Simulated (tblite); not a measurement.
# Run report: C5H4Cl4Si, frequency calculation

- system: C5H4Cl4Si
- method: GFN2-xTB harmonic vibrations, gas phase (tblite 0.8.0)

It belongs to a series of runs on one base structure; here: H on C replaced by CCl3.

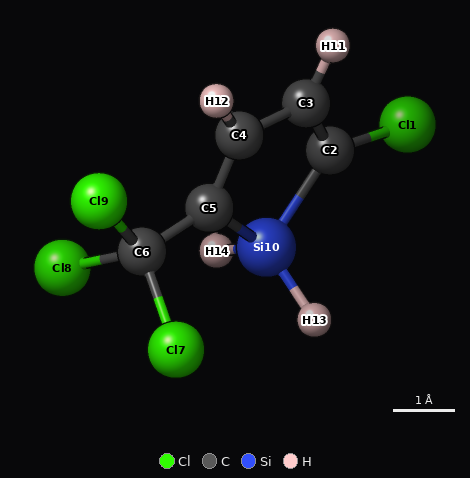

*The structure as given in the input (ball-and-stick view, seen at a tilt; atoms are numbered from 1 in the order of the input).*

Bond lengths as drawn: C–C 1.34 to 1.47 Å, C–Cl 1.71 to 1.79 Å, C–H 1.08 Å, C–Si 1.90 to 1.91 Å and H–Si 1.46 Å.

### The input
```
{"job": {"kind": "ir", "xc": "GFN2-xTB", "basis": "xTB"}, "charge": 0, "multiplicity": 1}
Cl    -3.598993     0.664381    -0.618680
C     -1.962368     0.412292    -0.200673
C     -1.457114     0.720220     1.003888
C     -0.047909     0.433633     1.172102
C      0.587279    -0.100712     0.115876
C      2.002895    -0.473986     0.059828
Cl     2.810089     0.416606    -1.268298
Cl     2.148581    -2.220344    -0.312713
Cl     2.910162    -0.159721     1.554290
Si    -0.616970    -0.321878    -1.333459
H     -2.023014     1.150450     1.814876
H      0.429832     0.653185     2.114877
H     -0.315048     0.545034    -2.465150
H     -0.868101    -1.719635    -1.658929
```

The first line tells a small driver script what to run in tblite; the rest is the geometry in Å.

Machine: 1 CPU thread, shared host.

Command:
```bash
OMP_NUM_THREADS=1 python <driver script> task.json out
```

### Log
```
mode    cm-1     km/mol
  1      -2.8      0.00
  2      59.0      0.93
  3      99.6      1.91
  4     130.8      0.59
  5     187.8      0.17
  6     204.9      8.60
  7     230.1      1.49
  8     235.7      4.93
  9     268.4      0.06
 10     316.8      1.63
 11     352.0      5.97
 12     375.0      0.49
 13     380.6      0.13
 14     454.3      1.17
 15     519.5     74.89
 16     540.2      7.35
 17     545.0      9.04
 18     610.0    104.89
 19     639.5     52.32
 20     649.4     43.11
 21     686.5     32.67
 22     721.0    100.55
 23     779.2     51.23
 24     839.3     19.39
 25     886.3      0.00
 26     962.9     34.44
 27    1070.7     21.27
 28    1169.2     45.95
 29    1218.7      3.68
 30    1277.6     28.48
 31    1530.6    165.09
 32    1616.8      7.80
 33    2325.8    103.87
 34    2328.3    185.66
 35    3085.3     21.22
 36    3098.4     12.17
```

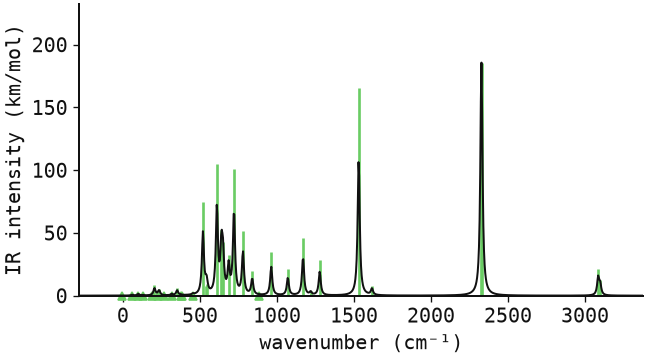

*Harmonic infrared spectrum, unscaled: sticks (degenerate modes added up, dark ones marked on the axis) with a Lorentzian envelope of 16 cm⁻¹ full width, scaled to the tallest stick.*

36 modes from 3i to 3098 cm⁻¹, none imaginary beyond the noise of the force constants (under 8i cm⁻¹). The strongest line is at 2328 cm⁻¹ (186 km/mol).

### Summary

- outcome: converged
- total energy: −887.9338 eV
- zero-point energy: 43.4520 kcal/mol
- wall time: 0.84 s
- peak memory: 0.18 GiB

Hardware used: one thread of Arm Neoverse V2. The machine was shared with other jobs.
